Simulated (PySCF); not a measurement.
## Run report: C₂H₃F₃, spin–spin coupling calculation

C₂H₃F₃ (1,1,2-trifluoroethane), computed with LDA/ANO-RCC-VDZP indirect spin-spin coupling, non-relativistic, gas phase (PySCF 2.14.0).

The geometry comes from this level: GFN2-xTB. Figures and captions count atoms from 1; the log counts them from 0 in places.

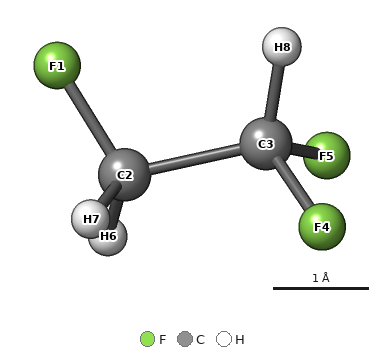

Fig. 1: The input geometry (ball-and-stick view, seen at a tilt; atoms are numbered from 1 in the order of the input).

**The input**
```
{"job": {"kind": "j", "xc": "LDA", "basis": "ANO-RCC-VDZP"}, "charge": 0, "multiplicity": 1}
F      1.361280    -0.959935     0.642053
C      0.765125     0.142014     0.101141
C     -0.730417    -0.117687    -0.083834
F     -1.424178     1.030491     0.090210
F     -1.005693    -0.538744    -1.337142
H      1.245863     0.346414    -0.860502
H      0.908466     0.974597     0.797213
H     -1.111389    -0.867737     0.626295
```

The first line tells a small driver script what to run in PySCF; the rest is the geometry in Å.

Launched with:
```bash
OMP_NUM_THREADS=1 python <driver script> task.json out
```

**The program's output**
```
coarse grid: 7296 points
cycle   1  E = -374.9596013060  dE =  5.518e-01  |g| = 6.647e-01  |ddm| = 3.741e+00
cycle   2  E = -374.7281781450  dE =  2.314e-01  |g| = 1.363e+00  |ddm| = 1.378e+00
cycle   3  E = -375.0360594127  dE = -3.079e-01  |g| = 8.325e-02  |ddm| = 9.104e-01
cycle   4  E = -375.0372419689  dE = -1.183e-03  |g| = 4.392e-02  |ddm| = 1.004e-01
cycle   5  E = -375.0376355683  dE = -3.936e-04  |g| = 1.107e-02  |ddm| = 3.813e-02
cycle   6  E = -375.0376517841  dE = -1.622e-05  |g| = 5.424e-03  |ddm| = 1.081e-02
cycle   7  E = -375.0376571754  dE = -5.391e-06  |g| = 7.161e-04  |ddm| = 4.473e-03
final grid: 73344 points
cycle   8  E = -375.0384394500  dE = -2.410e-05  |g| = 4.683e-03  |ddm| = 2.618e-02
cycle   9  E = -375.0384298190  dE =  9.631e-06  |g| = 8.641e-03  |ddm| = 8.918e-03
cycle  10  E = -375.0384435037  dE = -1.368e-05  |g| = 7.925e-04  |ddm| = 6.043e-03
cycle  11  E = -375.0384436016  dE = -9.790e-08  |g| = 2.853e-04  |ddm| = 8.251e-04
cycle  12  E = -375.0384436190  dE = -1.741e-08  |g| = 4.278e-05  |ddm| = 2.661e-04
cycle  13  E = -375.0384436193  dE = -2.718e-10  |g| = 1.796e-05  |ddm| = 4.182e-05
```

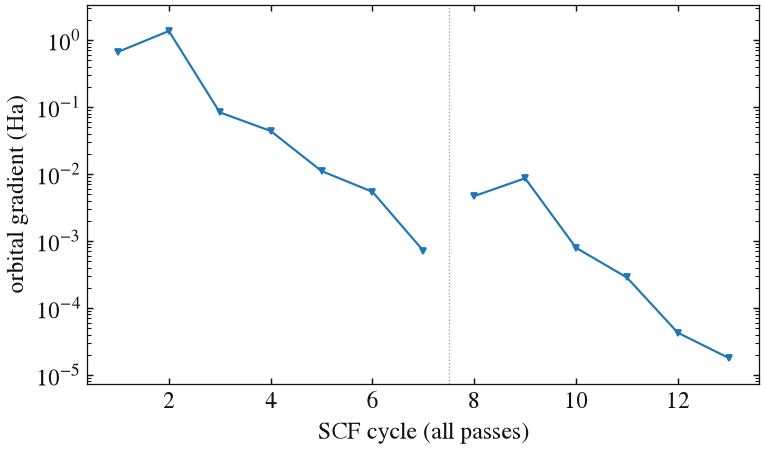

Fig. 2: Convergence of the self-consistent field: orbital gradient against the SCF cycle. The dotted line marks the change from a coarse to the final integration grid. The first 7 cycles use a coarse grid, the final grid takes over at cycle 8, and the field converges after 13 cycles in all.

```
converged SCF energy = -375.0384436193

Indirect spin-spin couplings (Hz)
  i      j    bonds     total        FC       PSO       DSO        SD
  0 F    1 C    1   -130.833  -176.482    26.392     0.785    18.472
  0 F    2 C    2     40.253    43.037    -3.024     0.162     0.078
  0 F    3 F    3    -25.350    -1.781   -33.832    -1.362    11.624
  0 F    4 F    3    -10.955     4.835   -10.287    -0.678    -4.824
  0 F    5 H    2     49.189    41.025    12.209    -1.134    -2.911
  0 F    6 H    2     47.981    40.009    12.046    -1.156    -2.917
  0 F    7 H    3     21.649    20.598     1.073     0.526    -0.549
  1 C    2 C    1     94.864    94.981    -1.409     0.346     0.945
  1 C    3 F    2     40.978    45.556    -4.624     0.060    -0.015
  1 C    4 F    2     34.912    33.598    -0.019     0.034     1.298
  1 C    5 H    1    105.432   104.447    -0.311     1.142     0.154
  1 C    6 H    1    101.180   100.159    -0.243     1.130     0.133
  1 C    7 H    2      2.546     2.611    -0.074    -0.020     0.030
  2 C    3 F    1   -182.156  -179.483   -14.940     1.058    11.209
  2 C    4 F    1   -192.071  -184.681   -18.796     1.067    10.339
  2 C    5 H    2     -3.820    -3.958    -0.036     0.095     0.078
  2 C    6 H    2      0.290     0.142    -0.065     0.127     0.086
  2 C    7 H    1    137.542   136.470    -0.690     1.518     0.244
  3 F    4 F    2    426.473   226.305   123.932    -0.613    76.849
  3 F    5 H    3     -0.713    -0.269     0.589    -0.920    -0.112
  3 F    6 H    3     15.900    15.416     0.770     0.538    -0.824
  3 F    7 H    2     60.061    61.935     2.006    -0.935    -2.945
  4 F    5 H    3     30.078    29.584     0.561     0.511    -0.578
  4 F    6 H    3     31.369    32.607     0.829    -1.954    -0.114
  4 F    7 H    2     64.942    67.183     1.636    -0.903    -2.973
  5 H    6 H    2    -10.298   -10.243     1.664    -2.049     0.330
  5 H    7 H    3      2.892     3.611     1.897    -2.617     0.001
  6 H    7 H    3     -0.823    -0.616     0.995    -1.201    -0.001
```

**Summary**

```tsv
quantity	value
outcome	converged
total energy	−375.038444 hartree
HOMO	−8.16 eV
LUMO	−0.08 eV
dipole moment	1.05 D
hardware	1 CPU thread, shared host
wall time	46 s
peak memory	0.77 GiB
```

**Remarks**

Settings chosen away from the usual ones: LDA/ANO-RCC-VDZP.
